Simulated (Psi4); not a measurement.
# CH₄BOS (charge −1): interaction calculation (part 1 of 2)

CH₄BOS, charge −1, SMILES [SH-].[BH3-]C#[O+], computed with SAPT0-D3BJ/aug-cc-pVTZ, RHF (Psi4 1.11).

Some settings of this run were made unusual or wrong on purpose. The geometry comes from this level: GFN2-xTB.

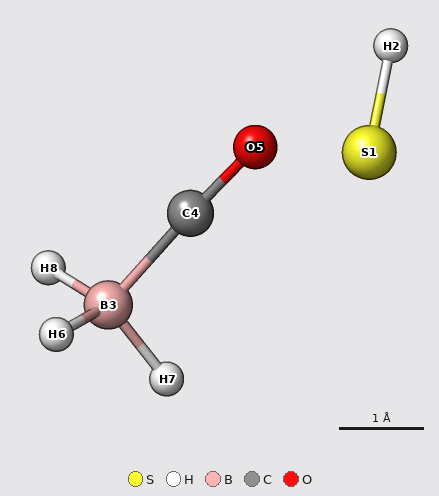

**Figure 1.** The structure (ball-and-stick view, seen at a tilt; atoms are numbered from 1 in the order of the input). Bond lengths as drawn: B–C 1.52 Å, B–H 1.20 Å, C–O 1.15 Å and H–S 1.33 Å.

### Input (run.py)
```python
import psi4

psi4.set_memory('1600 MB')
psi4.set_num_threads(1)
psi4.set_output_file('ch4bos.out', False)

mol = psi4.geometry("""
-1 1
S      1.136380     2.576750    -1.099160
H      0.143270     3.171930    -1.750830
--
0 1
B     -0.152680    -1.357470     0.805010
C     -0.361970    -0.169550    -0.124730
O     -0.477190     0.716150    -0.845430
H      0.285680    -0.966830     1.846980
H      0.637080    -2.053040     0.228410
H     -1.210570    -1.917950     0.939740
symmetry c1
no_reorient
no_com
""")

psi4.set_options({
    'basis': 'aug-cc-pVTZ',
    'scf_type': 'df',
    'num_frozen_docc': 19,
})

e_tot = psi4.energy('sapt0-d3bj')
print(f'sapt0-d3bj energy: {e_tot:.10f} Eh')
```

Run on 1 thread of AMD EPYC (Zen 3), 24 GiB of memory available, shared host.

Launched with:
```bash
python run.py
```

### The program's output
```
Psi4 1.11 release

   => Loading Basis Set <=

    Name: AUG-CC-PVTZ
    Role: ORBITAL
    Keyword: BASIS

   => Loading Basis Set <=

    Name: AUG-CC-PVTZ
    Role: ORBITAL
    Keyword: BASIS

  //>>>>>>>>>>>>>>>>>>>>>>>>>>>>>>>>>>>//
  //              Dimer HF             //
  //<<<<<<<<<<<<<<<<<<<<<<<<<<<<<<<<<<<//

   => Loading Basis Set <=

    Name: AUG-CC-PVTZ
    Role: ORBITAL
    Keyword: BASIS

         ---------------------------------------------------------
                                   SCF
                              RHF Reference
                        1 Threads,   1525 MiB Core
         ---------------------------------------------------------

  ==> Geometry <==

    Molecular point group: c1
    Full point group: C1

    Geometry (in Angstrom), charge = -1, multiplicity = 1:

       Center              X                  Y                   Z               Mass
    ------------   -----------------  -----------------  -----------------  -----------------
         S            1.136380000000     2.576750000000    -1.099160000000    31.972071174400
         H            0.143270000000     3.171930000000    -1.750830000000     1.007825032230
         B           -0.152680000000    -1.357470000000     0.805010000000    11.009305360000
         C           -0.361970000000    -0.169550000000    -0.124730000000    12.000000000000
         O           -0.477190000000     0.716150000000    -0.845430000000    15.994914619570
         H            0.285680000000    -0.966830000000     1.846980000000     1.007825032230
         H            0.637080000000    -2.053040000000     0.228410000000     1.007825032230
         H           -1.210570000000    -1.917950000000     0.939740000000     1.007825032230

  Running in c1 symmetry.

  Rotational constants: A =      0.72969  B =      0.04779  C =      0.04536 [cm^-1]
  Rotational constants: A =  21875.45693  B =   1432.73096  C =   1359.76289 [MHz]
  Nuclear repulsion =  122.992259507189303

  Charge       = -1
  Multiplicity = 1
  Electrons    = 40
  Nalpha       = 20
  Nbeta        = 20

  ==> Algorithm <==

  SCF Algorithm Type is DF.
  DIIS enabled.
  MOM disabled.
  Fractional occupation disabled.
  Guess Type is SAD.
  Energy threshold   = 1.00e-08
  Density threshold  = 1.00e-08
  Integral threshold = 1.00e-12

  ==> Primary Basis <==

  Basis Set: AUG-CC-PVTZ
    Blend: AUG-CC-PVTZ
    Number of shells: 94
    Number of basis functions: 280
    Number of Cartesian functions: 324
    Spherical Harmonics?: true
    Max angular momentum: 3

   => Loading Basis Set <=

    Name: (AUG-CC-PVTZ AUX)
    Role: JKFIT
    Keyword: DF_BASIS_SCF

  ==> Integral Setup <==

  DFHelper Memory: AOs need 0.385 GiB; user supplied 1.118 GiB.
  SCF_SUBTYPE=INCORE selected. In-core MEM_DF algorithm will be used.
  Using in-core AOs.

  ==> MemDFJK: Density-Fitted J/K Matrices <==

    J tasked:                   Yes
    K tasked:                   Yes
    wK tasked:                   No
    Memory [MiB]:              1144
    Algorithm:                 Core
    Schwarz Cutoff:           1E-12
    Mask sparsity (%):       2.3954
    Fitting Condition:        1E-10

   => Auxiliary Basis Set <=

  Basis Set: (AUG-CC-PVTZ AUX)
    Blend: AUG-CC-PVTZ-JKFIT
    Number of shells: 188
    Number of basis functions: 642
    Number of Cartesian functions: 793
    Spherical Harmonics?: true
    Max angular momentum: 4

  Minimum eigenvalue in the overlap matrix is 8.4906316333E-06.
  Reciprocal condition number of the overlap matrix is 7.6647238695E-07.
    Using symmetric orthogonalization.

  ==> Pre-Iterations <==

  SCF Guess: Superposition of Atomic Densities via on-the-fly atomic UHF (no occupation information).

   -------------------------
    Irrep   Nso     Nmo
   -------------------------
     A        280     280
   -------------------------
    Total     280     280
   -------------------------

  ==> Iterations <==

                           Total Energy        Delta E     RMS |[F,P]|

   @DF-RHF iter SAD:  -535.90113992533475   -5.35901e+02   0.00000e+00
   @DF-RHF iter   1:  -537.14655065559850   -1.24541e+00   1.80757e-03 ADIIS/DIIS
   @DF-RHF iter   2:  -537.27194432587441   -1.25394e-01   1.03802e-03 ADIIS/DIIS
   @DF-RHF iter   3:  -537.30716339981711   -3.52191e-02   2.78149e-04 ADIIS/DIIS
   @DF-RHF iter   4:  -537.31044993241755   -3.28653e-03   1.00202e-04 ADIIS/DIIS
   @DF-RHF iter   5:  -537.31126135541763   -8.11423e-04   2.39076e-05 DIIS
   @DF-RHF iter   6:  -537.31133026812972   -6.89127e-05   6.50123e-06 DIIS
   @DF-RHF iter   7:  -537.31133648378955   -6.21566e-06   1.66025e-06 DIIS
   @DF-RHF iter   8:  -537.31133713423958   -6.50450e-07   6.26446e-07 DIIS
   @DF-RHF iter   9:  -537.31133723236258   -9.81230e-08   2.63686e-07 DIIS
   @DF-RHF iter  10:  -537.31133724600068   -1.36381e-08   1.13662e-07 DIIS
   @DF-RHF iter  11:  -537.31133724901622   -3.01554e-09   4.09690e-08 DIIS
   @DF-RHF iter  12:  -537.31133724937763   -3.61410e-10   1.38361e-08 DIIS
   @DF-RHF iter  13:  -537.31133724941628   -3.86535e-11   4.87005e-09 DIIS
  Energy and wave function converged.

  ==> Post-Iterations <==

    Orbital Energies [Eh]
    ---------------------

    Doubly Occupied:

       1A    -91.666952     2A    -20.557701     3A    -11.275280
       4A     -8.670007     5A     -7.428662     6A     -6.351595
       7A     -6.349941     8A     -6.349771     9A     -1.391648
      10A     -0.758761    11A     -0.677800    12A     -0.626961
      13A     -0.522831    14A     -0.519451    15A     -0.443121
      16A     -0.344118    17A     -0.343249    18A     -0.269202
      19A     -0.109043    20A     -0.097297

    Virtual:

      21A      0.107574    22A      0.118803    23A      0.124059
      24A      0.141598    25A      0.155423    26A      0.164347
      27A      0.165923    28A      0.197123    29A      0.217601
      30A      0.221754    31A      0.223170    32A      0.236481
      33A      0.241162    34A      0.247910    35A      0.257692
      36A      0.259298    37A      0.274062    38A      0.275989
      39A      0.280449    40A      0.321542    41A      0.331020
      42A      0.339857    43A      0.344194    44A      0.346092
      45A      0.353500    46A      0.380399    47A      0.396191
      48A      0.404158    49A      0.409490    50A      0.430865
      51A      0.434965    52A      0.439338    53A      0.444663
      54A      0.459056    55A      0.469199    56A      0.478716
      57A      0.487362    58A      0.489622    59A      0.510096
      60A      0.517173    61A      0.526045    62A      0.530707
      63A      0.536291    64A      0.550346    65A      0.553855
      66A      0.567292    67A      0.578094    68A      0.591119
      69A      0.607115    70A      0.613167    71A      0.629395
      72A      0.640683    73A      0.654243    74A      0.675835
      75A      0.680308    76A      0.703494    77A      0.718823
      78A      0.748959    79A      0.763515    80A      0.785459
      81A      0.808132    82A      0.821318    83A      0.849272
      84A      0.856770    85A      0.863231    86A      0.878367
      87A      0.884453    88A      0.894785    89A      0.897042
      90A      0.905825    91A      0.917672    92A      0.930647
      93A      0.941370    94A      0.947764    95A      0.957318
      96A      0.959217    97A      0.974269    98A      0.989890
      99A      1.007928   100A      1.019448   101A      1.057454
     102A      1.072954   103A      1.080307   104A      1.094345
     105A      1.097223   106A      1.110209   107A      1.118071
     108A      1.129629   109A      1.149297   110A      1.176541
     111A      1.181929   112A      1.195156   113A      1.209890
     114A      1.220985   115A      1.234014   116A      1.243580
     117A      1.252395   118A      1.269564   119A      1.278341
     120A      1.286537   121A      1.303808   122A      1.309637
     123A      1.319011   124A      1.332090   125A      1.333555
     126A      1.347377   127A      1.353566   128A      1.369722
     129A      1.384880   130A      1.391476   131A      1.415376
     132A      1.440823   133A      1.450818   134A      1.461421
     135A      1.471445   136A      1.477898   137A      1.512714
     138A      1.518600   139A      1.532547   140A      1.591093
     141A      1.629311   142A      1.635659   143A      1.656555
     144A      1.667060   145A      1.682006   146A      1.690364
     147A      1.706631   148A      1.740123   149A      1.765158
     150A      1.772444   151A      1.787890   152A      1.794469
     153A      1.804108   154A      1.817627   155A      1.823613
     156A      1.859672   157A      1.879471   158A      1.897475
     159A      1.929564   160A      1.961987   161A      2.038725
     162A      2.064112   163A      2.073489   164A      2.098340
     165A      2.227717   166A      2.233825   167A      2.308323
     168A      2.321075   169A      2.357356   170A      2.412234
     171A      2.421002   172A      2.441885   173A      2.446277
     174A      2.462890   175A      2.486020   176A      2.543155
     177A      2.549182   178A      2.553159   179A      2.587961
     180A      2.591359   181A      2.640627   182A      2.652574
     183A      2.672799   184A      2.679386   185A      2.705049
     186A      2.717863   187A      2.720499   188A      2.737398
     189A      2.763272   190A      2.813312   191A      2.836107
     192A      2.858510   193A      2.883983   194A      2.896813
     195A      2.922262   196A      2.948469   197A      2.969415
     198A      2.977541   199A      2.982196   200A      3.037228
     201A      3.072946   202A      3.117506   203A      3.161177
     204A      3.170272   205A      3.203710   206A      3.209380
     207A      3.238396   208A      3.286350   209A      3.378523
     210A      3.388094   211A      3.448638   212A      3.617295
     213A      3.644931   214A      3.721806   215A      3.738717
     216A      3.787081   217A      3.846287   218A      3.886291
     219A      3.921779   220A      3.958368   221A      3.987394
     222A      4.013222   223A      4.058699   224A      4.113902
     225A      4.122713   226A      4.198818   227A      4.245156
     228A      4.265168   229A      4.282874   230A      4.347615
     231A      4.462044   232A      4.505903   233A      4.548526
     234A      4.598023   235A      4.638278   236A      4.646893
     237A      4.664307   238A      4.708065   239A      4.731984
     240A      4.807275   241A      4.846602   242A      4.858078
     243A      4.876877   244A      4.884002   245A      4.943753
     246A      4.987301   247A      4.998194   248A      5.009491
     249A      5.077692   250A      5.097779   251A      5.177356
     252A      5.208620   253A      5.282077   254A      5.303267
     255A      5.337867   256A      5.556570   257A      5.572882
     258A      5.585722   259A      5.640310   260A      5.651196
     261A      5.744439   262A      5.830551   263A      5.867264
     264A      5.891160   265A      6.704249   266A      6.740754
     267A      7.002352   268A      7.071179   269A      7.281340
     270A      7.318088   271A      7.338111   272A      7.502305
     273A      7.545804   274A      7.568061   275A      7.689137
     276A      7.807611   277A      7.973487   278A     15.069922
     279A     15.651940   280A     17.333835

    Final Occupation by Irrep:
              A
    DOCC [    20 ]
    NA   [    20 ]
    NB   [    20 ]

  @DF-RHF Final Energy:  -537.31133724941628

   => Energetics <=

    Nuclear Repulsion Energy =            122.9922595071893028
    One-Electron Energy =                -991.1004149513194079
    Two-Electron Energy =                 330.7968181947139215
    Total Energy =                       -537.3113372494162832

Computation Completed

Properties will be evaluated at   0.000000,   0.000000,   0.000000 [a0]

Properties computed using the SCF density matrix

 Multipole Moments:

 ------------------------------------------------------------------------------------
     Multipole            Electronic (a.u.)      Nuclear  (a.u.)        Total (a.u.)
 ------------------------------------------------------------------------------------

 L = 1.  Multiply by 2.5417464519 to convert [e a0] to [Debye]
 Dipole X            :        -23.6201608           21.3251814           -2.2949795
 Dipole Y            :        -74.4295521           70.6505481           -3.7790040
 Dipole Z            :         38.7251915          -37.4336415            1.2915500
 Magnitude           :                                                    4.6060724

 ------------------------------------------------------------------------------------

	total time  =          8 seconds =       0.13 minutes

  //>>>>>>>>>>>>>>>>>>>>>>>>>>>>>>>>>>>//
  //            Monomer A HF           //
  //<<<<<<<<<<<<<<<<<<<<<<<<<<<<<<<<<<<//

  ==> Geometry <==

    Molecular point group: c1
    Full point group: C1

    Geometry (in Angstrom), charge = -1, multiplicity = 1:

       Center              X                  Y                   Z               Mass
    ------------   -----------------  -----------------  -----------------  -----------------
         S            1.136380000000     2.576750000000    -1.099160000000    31.972071174400
         H            0.143270000000     3.171930000000    -1.750830000000     1.007825032230
      Gh(B)          -0.152680000000    -1.357470000000     0.805010000000    11.009305360000
      Gh(C)          -0.361970000000    -0.169550000000    -0.124730000000    12.000000000000
      Gh(O)          -0.477190000000     0.716150000000    -0.845430000000    15.994914619570
      Gh(H)           0.285680000000    -0.966830000000     1.846980000000     1.007825032230
      Gh(H)           0.637080000000    -2.053040000000     0.228410000000     1.007825032230
      Gh(H)          -1.210570000000    -1.917950000000     0.939740000000     1.007825032230

  Running in c1 symmetry.

  Rotational constants: A =      0.72969  B =      0.04779  C =      0.04536 [cm^-1]
  Rotational constants: A =  21875.45693  B =   1432.73096  C =   1359.76289 [MHz]
  Nuclear repulsion =    6.372745216683490

  Charge       = -1
  Multiplicity = 1
  Electrons    = 18
  Nalpha       = 9
  Nbeta        = 9

  ==> Iterations <==

                           Total Energy        Delta E     RMS |[F,P]|

   @DF-RHF iter SAD:  -397.64739734809228   -3.97647e+02   0.00000e+00
   @DF-RHF iter   1:  -398.06066108468667   -4.13264e-01   1.21609e-03 ADIIS/DIIS
   @DF-RHF iter   2:  -398.13009097787773   -6.94299e-02   6.22206e-04 ADIIS/DIIS
   @DF-RHF iter   3:  -398.14485859278426   -1.47676e-02   6.02111e-05 DIIS
   @DF-RHF iter   4:  -398.14531334233430   -4.54750e-04   1.78492e-05 DIIS
   @DF-RHF iter   5:  -398.14536783525449   -5.44929e-05   3.03781e-06 DIIS
   @DF-RHF iter   6:  -398.14536913776823   -1.30251e-06   8.95260e-07 DIIS
   @DF-RHF iter   7:  -398.14536925069405   -1.12926e-07   2.40584e-07 DIIS
   @DF-RHF iter   8:  -398.14536926225446   -1.15604e-08   3.92094e-08 DIIS
   @DF-RHF iter   9:  -398.14536926256278   -3.08319e-10   4.09706e-09 DIIS
  Energy and wave function converged.

  ==> Post-Iterations <==

    Final Occupation by Irrep:
              A
    DOCC [     9 ]
    NA   [     9 ]
    NB   [     9 ]

  @DF-RHF Final Energy:  -398.14536926256278

   => Energetics <=

    Nuclear Repulsion Energy =              6.3727452166834899
    One-Electron Energy =                -568.1264015507047134
    Two-Electron Energy =                 163.6082870714584487
    Total Energy =                       -398.1453692625627809

Computation Completed

Properties will be evaluated at   0.000000,   0.000000,   0.000000 [a0]

Properties computed using the SCF density matrix

 Multipole Moments:

 ------------------------------------------------------------------------------------
     Multipole            Electronic (a.u.)      Nuclear  (a.u.)        Total (a.u.)
 ------------------------------------------------------------------------------------
```

Timing: the Psi4 run behind this (8 atoms in its input) needed 38 s of wall time on one thread of AMD EPYC 7B13 (Zen 3). The machine was shared with other jobs.
